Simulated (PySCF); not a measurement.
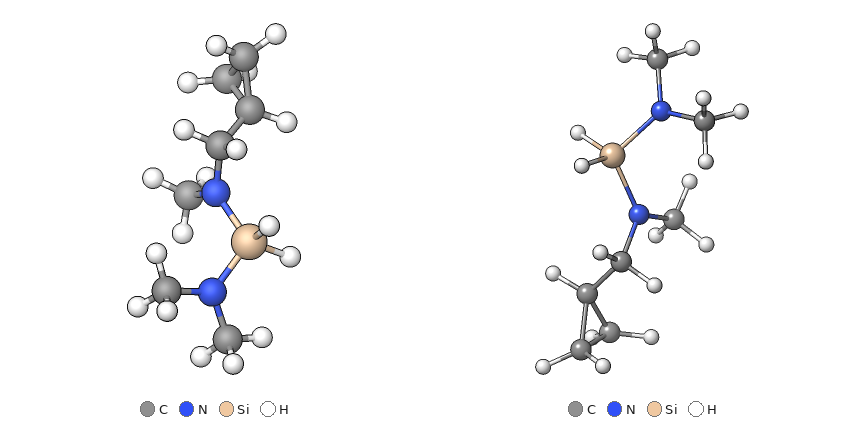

Two views of one molecule.

The computed structure is the end point of a PBE0-D3(BJ)/def2-SVP optimisation. No frequency run is at hand to confirm it as a minimum.

Count the atoms of each element.

Answer. C7H18N2Si, 28 atoms: 7 carbon, 18 hydrogen, 2 nitrogen and 1 silicon.

Name some functional groups or characteristic bonds that it holds.

Answer. Among them: Si–H bond, Si–N bond.

The parts below concern this one geometry. Atoms keep their numbers from picture to picture.

Symmetry

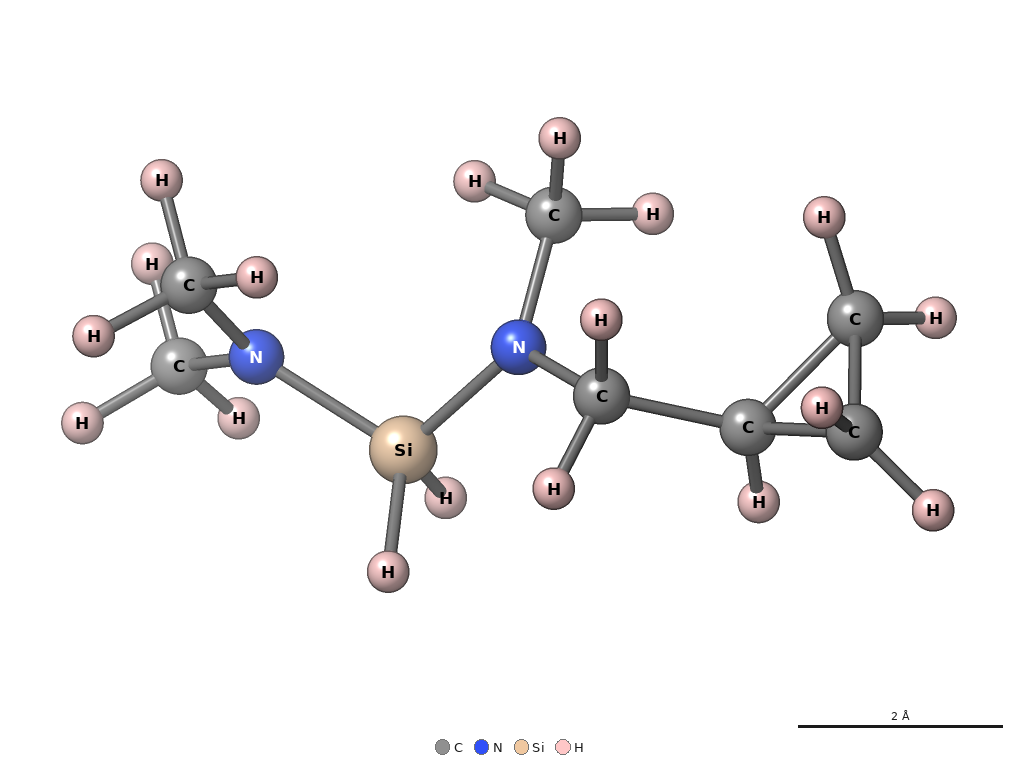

Distant atoms are faded towards the background colour. No frequency run is at hand to confirm it as a minimum. Masses are those of the most abundant isotopes; constants are for the rigid equilibrium geometry.

What kind of rotor is it, and what are its rotational constants in cm⁻¹?

Answer. An asymmetric top (C1): A = 0.101, B = 0.0157, C = 0.0154 cm⁻¹. Ray's parameter κ is −0.99, close to the prolate limit.

NMR shielding

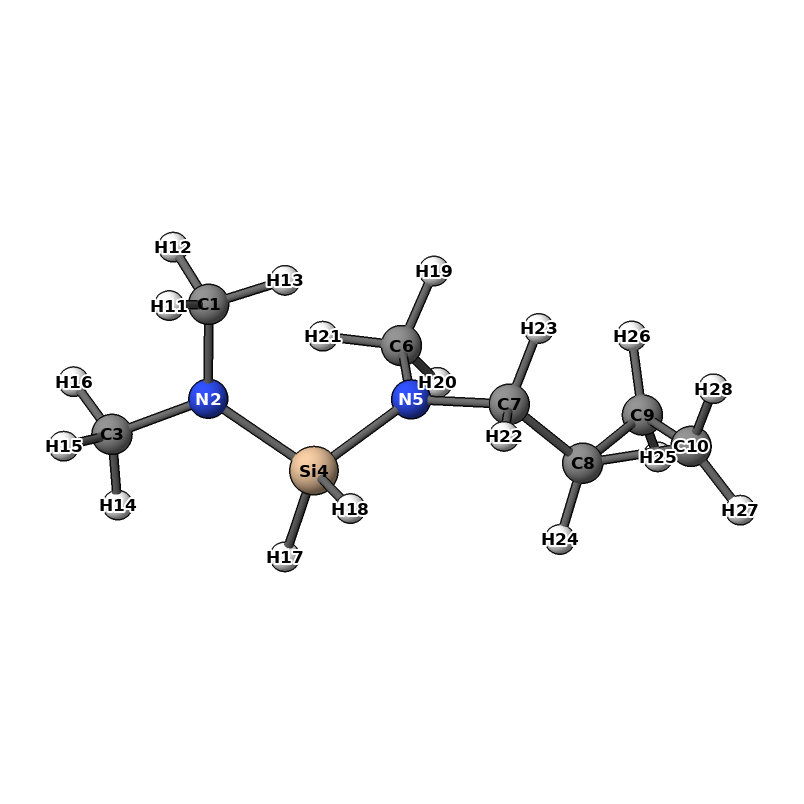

The questions are on isotropic NMR shieldings of the C atoms. No frequency run is at hand to confirm it as a minimum. Properties computed with GIAO PBE0/pcSseg-1 NMR shielding, non-relativistic, gas phase (PySCF 2.14.0).

List the isotropic NMR shieldings of the C atoms.

```
atom  σ (ppm)
  C1    148.2
  C3    145.1
  C6    149.9
  C7    124.9
  C8    171.3
  C9    176.1
 C10    183.9
```

Dipole moment

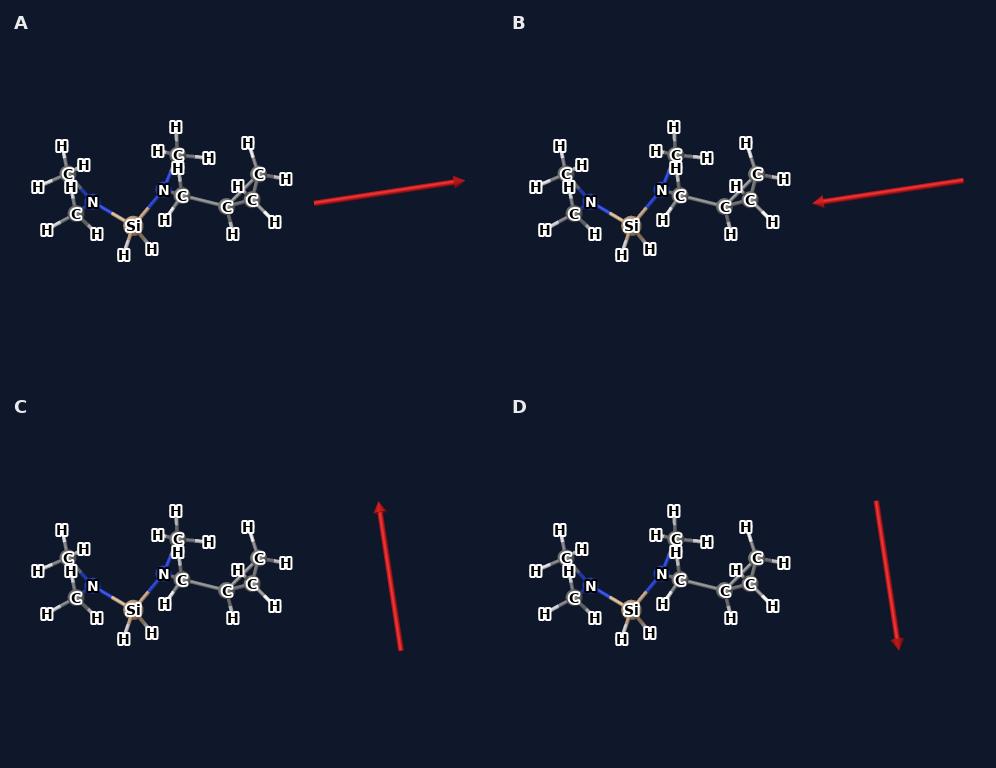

The same molecule four times, each with an arrow. No frequency run is at hand to confirm it as a minimum. Level of theory: PBE0/pcSseg-1, gas phase (PySCF 2.14.0).

Which arrow points along the dipole moment, from the negative to the positive end?

Answer. C. The dipole moment is 0.76 D.

Quadrupole coupling

No frequency run is at hand to confirm it as a minimum. Electric field gradients from the ground-state density, PBE0/pcSseg-1 (PySCF 2.14.0), non-relativistic apart from any core potentials.

Give the largest field-gradient component, the quadrupole coupling constant and the asymmetry for 14N at N2 (Q = 20.44 mb), 14N at N5 (Q = 20.44 mb), 2H at H11 (Q = 2.86 mb), 2H at H12 (Q = 2.86 mb).

| atom | V_zz (a.u.) | e²qQ/h (MHz) | η |
| --- | --- | --- | --- |
| N2 | −1.115 | −5.35 | 0.37 |
| N5 | −1.086 | −5.21 | 0.39 |
| H11 | 0.275 | 0.185 | 0.05 |
| H12 | 0.279 | 0.188 | 0.06 |

Wall times with 28 atoms in the input: PBE0/pcSseg-1 NMR shielding, 95 s; PBE0-D3(BJ)/def2-SVP geometry optimisation, 6.9 min. They ran on one thread of Arm Neoverse V1. This isn't a like-for-like benchmark. The hosts were shared, so the times are rough.
